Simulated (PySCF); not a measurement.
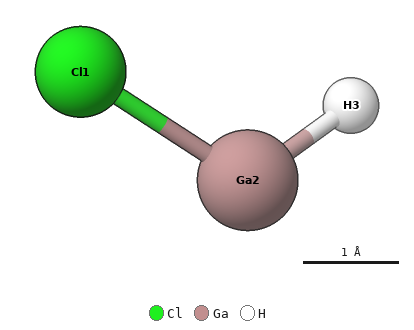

The structure (ball-and-stick view, seen at a tilt; atoms are numbered from 1 in the order of the input). Sticks mark near contacts. Bond lengths as drawn: Cl–Ga 2.17 Å and Ga–H 1.60 Å.

**Run report: GaHCl, GW calculation**

The run: GW calculation of GaHCl, multiplicity 2. Method and program: G0W0 (TPSSh)/6-31G*, UKS (PySCF 2.14.0).

The geometry comes from this level: PBE0-D4/def2-TZVP.

## Output
```
WARN: HOMO -0.171897761291572 >= LUMO -0.171897761291571

converged SCF energy = -2385.36054765938  <S^2> = 0.75450065  2S+1 = 2.0044956
Final energy -2385.3605476593784

WARN: GW QP energies may not be sorted from min to max

spin 0
  24      -8.3772     -10.5238
  25      -5.8861      -7.9576
  26      -2.4401       0.2373
  27      -0.1237       2.4276
spin 1
  24      -8.1862     -10.3867
  25      -3.6614      -0.8006
  26      -1.8864       0.9485
  27       0.2087       2.7810
```

This output came from the following input.

## Input file (input.py)
```python
from pyscf import gto, dft
from pyscf.gw.ugw_ac import UGWAC

mol = gto.Mole()
mol.atom = '''
Cl   1.530700  -0.191300   0.805700
Ga  -0.331100  -0.583500  -0.232800
H   -1.210500   0.710000  -0.586300
'''
mol.max_memory = 1860
mol.spin = 1
mol.charge = 0
mol.verbose = 3
mol.basis = '6-31g*'
mol.build()

mf = dft.UKS(mol)
mf.xc = 'tpssh'
mf.grids.level = 4
mf.conv_tol = 1e-10
mf.kernel()
if not mf.converged:
    mf = mf.newton().run(mf.mo_coeff, mf.mo_occ)

energy = mf.e_tot
print('Final energy', energy)

nocc = mol.nelec[0]
orbs = list(range(max(0, nocc - 2), min(mol.nao, nocc + 2)))
mygw = UGWAC(mf)
mygw.orbs = orbs
mygw.kernel()
for s in range(2):
    print('spin', s)
    for p in orbs:
        print('%4d %12.4f %12.4f' % (p + 1, mf.mo_energy[s][p] * 27.211386, mygw.mo_energy[s][p] * 27.211386))
```

Command:
```bash
OMP_NUM_THREADS=1 python input.py
```

## Results in brief

```json
{"quantity": "outcome", "value": "converged"}
{"quantity": "total energy", "value": "−2385.360548 hartree"}
{"quantity": "basis functions", "value": "52"}
{"quantity": "⟨S²⟩", "value": "0.755"}
{"quantity": "dipole moment", "value": "1.98 D"}
{"quantity": "hardware", "value": "1 thread of Arm Neoverse V1, 24 GiB of memory available, shared host"}
{"quantity": "wall time", "value": "14 s"}
{"quantity": "peak memory", "value": "0.32 GiB"}
```
